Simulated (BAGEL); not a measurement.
**AlH3 (SMILES [H][Al]([H])[H]): levels of theory compared**

We compute a comparison of 4 runs (HF/3-21G, HF/def2-SVP, B3LYP/6-31G*, RI-MP2/6-31G*) of AlH3. 

The results are computed with BAGEL 1.2.2.

9 further runs of the same task are left out: 5 that didn't finish, 4 set aside as unsound or not needed.

## 1. The molecule

The species is AlH3 (4 atoms), meant as a singlet with charge 0. As SMILES, `[H][Al]([H])[H]`. Geometry: a GFN2-xTB relaxation, a rough one for these elements and not checked as a minimum.

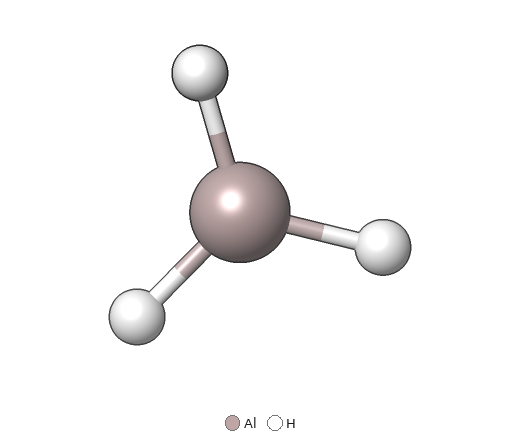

The structure, seen from a chosen angle (aluminium light grey, hydrogen white).

## 2. A single-point energy at HF/3-21G (run 1)

The input, job.json:

```json
{ "bagel": [

{
  "title": "molecule",
  "basis": "3-21g",
  "df_basis": "qzvpp-jkfit",
  "geometry": [
    { "atom": "Al", "xyz": [    -0.00001890,    -0.00003779,     0.00003779 ] },
    { "atom": "H", "xyz": [     2.93408327,    -0.05767444,     0.02760890 ] },
    { "atom": "H", "xyz": [    -1.41693555,     2.56972517,    -0.03613156 ] },
    { "atom": "H", "xyz": [    -1.51712882,    -2.51201294,     0.00846597 ] }
  ]
},

{
  "title": "hf",
  "df": "false"
},

{
  "title": "print",
  "file": "orbitals.molden",
  "orbitals": "true"
}

]}
```

Run with:

```bash
BAGEL_NUM_THREADS=1 BAGEL job.json > job.out
```

The log of the run:

```text
* using 1 threads per process

  ===============================================================
  ===============================================================

  *** Geometry ***

  { "atom" : "Al", "xyz" : [     -0.000019,     -0.000038,      0.000038 ] },
  { "atom" : "H", "xyz" : [      2.934083,     -0.057674,      0.027609 ] },
  { "atom" : "H", "xyz" : [     -1.416936,      2.569725,     -0.036132 ] },
  { "atom" : "H", "xyz" : [     -1.517129,     -2.512013,      0.008466 ] },

  Number of auxiliary basis functions:      182

  Since a DF basis is specified, we compute 2- and 3-index integrals:
    o Being stored without compression. Storage requirement is 0.001 GB

  Number of basis functions:       19
  Number of electrons      :       16

    * METHOD: MOLECULE                             0.02

  *** RHF ***

  === Nuclear Repulsion ===
    13.8794596498

      * DIIS with orbital gradients will be used.

  === RHF iteration (3-21g) ===
      0       -242.26881970          0.01116341           0.00
      1       -242.28128215          0.00299753           0.00
      2       -242.28226011          0.00015295           0.00
      3       -242.28226305          0.00002538           0.00
      4       -242.28226315          0.00000495           0.00
      5       -242.28226316          0.00000053           0.00
      6       -242.28226316          0.00000005           0.00
      7       -242.28226316          0.00000001           0.00
    * SCF iteration converged.

    * Permanent dipole moment:
           (    0.000028,     0.000064,    -0.000069) a.u.

    * METHOD: HF                                   0.04

    * METHOD: PRINT                                0.00

  ===============================================================
```

It took 0.36 s on 1 thread of Intel Xeon 6975P-C (Granite Rapids), shared host.

## 3. A single-point energy at HF/def2-SVP (run 2)

The input, input.json:

```json
{ "bagel": [

{
  "title": "molecule",
  "basis": "svp",
  "df_basis": "qzvpp-jkfit",
  "geometry": [
    { "atom": "Al", "xyz": [ -0.00001890, -0.00003779,  0.00003779 ] },
    { "atom": "H", "xyz": [  2.93408327, -0.05767444,  0.02760890 ] },
    { "atom": "H", "xyz": [ -1.41693555,  2.56972517, -0.03613156 ] },
    { "atom": "H", "xyz": [ -1.51712882, -2.51201294,  0.00846597 ] }
  ]
},
{ "title": "hf", "df": false },
{ "title": "print", "file": "orbitals.molden", "orbitals": true }

]}
```

Run with:

```bash
BAGEL_NUM_THREADS=1 BAGEL input.json > input.out
```

The log of the run:

```text
* using 1 threads per process

  ===============================================================
  ===============================================================

  *** Geometry ***

  { "atom" : "Al", "xyz" : [     -0.000019,     -0.000038,      0.000038 ] },
  { "atom" : "H", "xyz" : [      2.934083,     -0.057674,      0.027609 ] },
  { "atom" : "H", "xyz" : [     -1.416936,      2.569725,     -0.036132 ] },
  { "atom" : "H", "xyz" : [     -1.517129,     -2.512013,      0.008466 ] },

  Number of auxiliary basis functions:      182

  Since a DF basis is specified, we compute 2- and 3-index integrals:
    o Being stored without compression. Storage requirement is 0.002 GB

  Number of basis functions:       33
  Number of electrons      :       16

    * METHOD: MOLECULE                             0.03

  *** RHF ***

  === Nuclear Repulsion ===
    13.8794596498

      * DIIS with orbital gradients will be used.

  === RHF iteration (svp) ===
      0       -243.41613886          0.01688967           0.02
      1       -243.54729527          0.00450491           0.02
      2       -243.55497344          0.00104226           0.01
      3       -243.55525937          0.00015209           0.01
      4       -243.55526364          0.00001911           0.01
      5       -243.55526371          0.00000369           0.01
      6       -243.55526371          0.00000092           0.01
      7       -243.55526371          0.00000013           0.01
      8       -243.55526371          0.00000002           0.01
      9       -243.55526371          0.00000000           0.01
    * SCF iteration converged.

    * Permanent dipole moment:
           (    0.000033,     0.000066,    -0.000070) a.u.

    * METHOD: HF                                   0.18

    * METHOD: PRINT                                0.00

  ===============================================================
```

Run time: 0.56 s. Hardware: 1 thread of Intel Xeon 6975P-C (Granite Rapids), shared host.

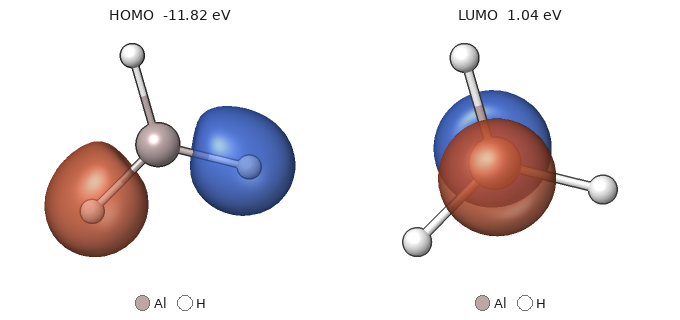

Frontier orbitals of this run, surfaces at ±0.2 Å^-3/2.

Run 3 isn't shown in full; the table further down has it.

## 4. Energy and forces at RI-MP2/6-31G(d) (density fitting with qzvpp-jkfit, cc-pv5z-ri for correlation, spherical functions) (run 4)

The input, input.json:

```json
{ "bagel": [

{
  "title": "molecule",
  "basis": "6-31gs.json",
  "df_basis": "qzvpp-jkfit",
  "angstrom": true,
  "geometry": [
    { "atom": "Al", "xyz": [   -0.000010,   -0.000020,    0.000020 ] },
    { "atom": "H", "xyz": [    1.552650,   -0.030520,    0.014610 ] },
    { "atom": "H", "xyz": [   -0.749810,    1.359840,   -0.019120 ] },
    { "atom": "H", "xyz": [   -0.802830,   -1.329300,    0.004480 ] }
  ]
},
{
  "title": "force",
  "method": [
    {
      "title": "mp2",
      "ncore": 5,
      "aux_basis": "cc-pv5z-ri"
    }
  ]
}

]}
```

The basis set 6-31G* is read from a file made from the Basis Set Exchange's data (not shown).

Run with:

```bash
BAGEL_NUM_THREADS=1 BAGEL input.json > input.out
```

The log of the run:

```text
* using 1 threads per process

  ===============================================================
  ===============================================================

  *** Geometry ***

  { "atom" : "Al", "xyz" : [     -0.000019,     -0.000038,      0.000038 ] },
  { "atom" : "H", "xyz" : [      2.934083,     -0.057674,      0.027609 ] },
  { "atom" : "H", "xyz" : [     -1.416936,      2.569725,     -0.036132 ] },
  { "atom" : "H", "xyz" : [     -1.517129,     -2.512013,      0.008466 ] },

[... 25 lines left out ...]
    * SCF iteration converged.
[... 1 line left out ...]
    * Permanent dipole moment:
[... 13 lines left out ...]
      MP2 correlation energy:   -0.0525316898
[... 1 line left out ...]
    * Permanent dipole moment: MP2 unrelaxed
[... 11 lines left out ...]
    * Permanent dipole moment: MP2 relaxed
           (    0.000032,     0.000061,    -0.000060) a.u.

  * Nuclear energy gradient

    o Atom   0
        x         -0.0000228702
        y         -0.0000220755
        z          0.0000026389
    o Atom   1
        x         -0.0110817853
        y          0.0002175989
        z         -0.0001052300
    o Atom   2
        x          0.0053559304
        y         -0.0097167601
        z          0.0001356497
    o Atom   3
        x          0.0057487251
        y          0.0095212367
        z         -0.0000330586

    * METHOD: FORCE                                0.38

  ===============================================================
```

It took 0.72 s on 1 thread of Intel Xeon 6975P-C (Granite Rapids), shared host.

## 5. All runs side by side

| run | level | integral approximation | Cartesian functions | energy (Eh) | dipole moment (D) | HOMO energy (eV) | LUMO energy (eV) | wall time |
| --- | --- | --- | --- | --- | --- | --- | --- | --- |
| 1 | HF/3-21G | none | no | -242.282263 | 0.00 | -11.70 | 0.89 | 0.36 s |
| 2 | HF/def2-SVP | none | no | -243.555264 | 0.00 | -11.82 | 1.04 | 0.56 s |
| 3 | B3LYP/6-31G* (density fitting with qzvpp-jkfit, Cartesian functions) | qzvpp-jkfit | yes | -244.203631 | 0.00 | -8.40 | -1.90 | 0.74 s |
| 4 | RI-MP2/6-31G* (density fitting with qzvpp-jkfit, cc-pv5z-ri for correlation, spherical functions) | qzvpp-jkfit | no | -243.667187 | 0.00 | – | – | 0.72 s |

## 6. Summary of results

| quantity | value |
| --- | --- |
| run 4: total energy | -243.66719 Eh |
| run 4: dipole moment (of the density that the program reports) | 0.00 D |
| run 4: correlation energy (5 core orbitals frozen) | -52.5 mEh |
| run 4: largest force on an atom | 0.572 eV/Å |

What this shows: Over runs 1, 2, 3 the HOMO–LUMO gap runs from 6.50 eV (B3LYP/6-31G*) to 12.87 eV (HF/def2-SVP). The two ends differ in method and basis. All runs together took 2.4 s, the longest 0.74 s.
